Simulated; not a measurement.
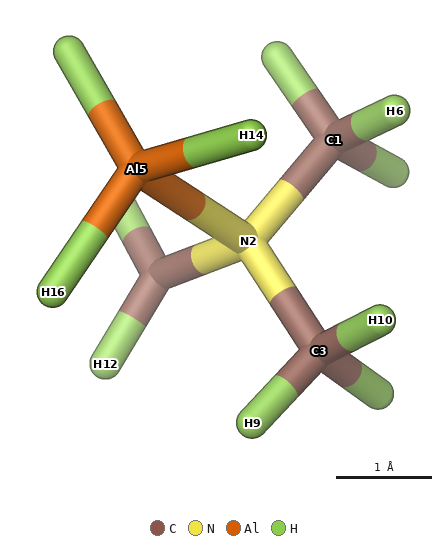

The structure as given in the input (stick view, seen at a tilt; atoms are numbered from 1 in the order of the input). Sticks mark near contacts. Bond lengths as drawn: Al–H 1.61 Å, Al–N 2.13 Å, C–H 1.09 to 1.10 Å and C–N 1.42 to 1.47 Å.

# Single-point calculation of C$_{3}$H$_{11}$AlN

C$_{3}$H$_{11}$AlN, multiplicity 2, computed with CAM-B3LYP/def2-SVP, UKS.

The geometry was optimised with PBE0/def2-SVP.

### Input file
```yaml
basis:
  gaussian:
    orbitals: def2-SVP
crystal:
  periodic: [false, false, false]
  atoms:
    - symbol: C
      position_ang: [-0.422140, 0.323795, -1.426531]
    - symbol: "N"
      position_ang: [0.102796, -0.054064, -0.105799]
    - symbol: C
      position_ang: [1.381241, 0.615204, 0.177609]
    - symbol: C
      position_ang: [0.171030, -1.457743, 0.072466]
    - symbol: Al
      position_ang: [-1.301000, 0.594582, 1.354534]
    - symbol: H
      position_ang: [-0.546985, 1.414086, -1.465891]
    - symbol: H
      position_ang: [0.264858, -0.002782, -2.224855]
    - symbol: H
      position_ang: [-1.404257, -0.145061, -1.574783]
    - symbol: H
      position_ang: [1.708563, 0.357731, 1.193935]
    - symbol: H
      position_ang: [1.238377, 1.702600, 0.122500]
    - symbol: H
      position_ang: [2.151702, 0.302319, -0.546569]
    - symbol: H
      position_ang: [0.747730, -1.818549, 0.924873]
    - symbol: H
      position_ang: [-0.657242, -2.045535, -0.324809]
    - symbol: H
      position_ang: [-1.254746, 2.168671, 1.015333]
    - symbol: H
      position_ang: [-2.598347, -0.216875, 0.869653]
    - symbol: H
      position_ang: [-0.550839, 0.115271, 2.690273]
magnetization:
  spin_polarized: true
  initial_magnetization: 1
hamiltonian:
  xc: {name: CAM-B3LYP}
```

Run on 8 threads of Arm Neoverse V2, 24 GiB of memory available, shared host.

Launched with:
```bash
dft run in.yaml --threads 8 --pin off --max-ram 17400MiB --events-out events.jsonl --progress --plain --runs-dir runs
```

### Log
```
Functional definition: CAM-B3LYP
  name "CAM-B3LYP"
  parameter alpha = 0.19
  parameter beta = 0.46
  parameter omega = 0.33/bohr
  parameter ac = 0.81
  exchange = (1 - alpha - beta)*b88_x + beta*b88_x_sr(omega) + alpha*exact_x + beta*exact_x_lr(omega)
  correlation = (1 - ac)*vwn5_c + ac*lyp_c
1510 factors; their error is unknown
406 factors; integrals over basis functions are off by at most 1.1e-5 eV
mean field evaluation 1: about -11364.3026 eV, gradient 2.4e1 eV
mean field evaluation 2: about -11365.6607 eV, gradient 1.8e1 eV
mean field evaluation 4: about -11367.2692 eV, gradient 1.5e0 eV
mean field evaluation 8: about -11367.2770 eV, gradient 4.4e-2 eV
mean field evaluation 16: about -11367.3147 eV, gradient 3.9e-5 eV
mean field -11367.31472233 eV, -417.7411110029 hartree, gradient 3.9e-5 eV, S^2 0.753635; 0 other end points of the search recorded, 0 dependent functions left out
reference -11367.31486281 eV, -417.7411161655 hartree; 25, 24 occupied and 104, 105 virtual orbitals, 1510 factors
Total energy: -11367.31486281 eV, -417.7411161655 hartree
```

### Summary

- outcome: converged
- total energy: −417.741116 hartree
- basis functions: 129
- ⟨S²⟩: 0.754
- SCF solution under orbital rotations: stable
- wall time: 1.9 s (CPU time 13 s)
- peak memory: 0.54 GiB
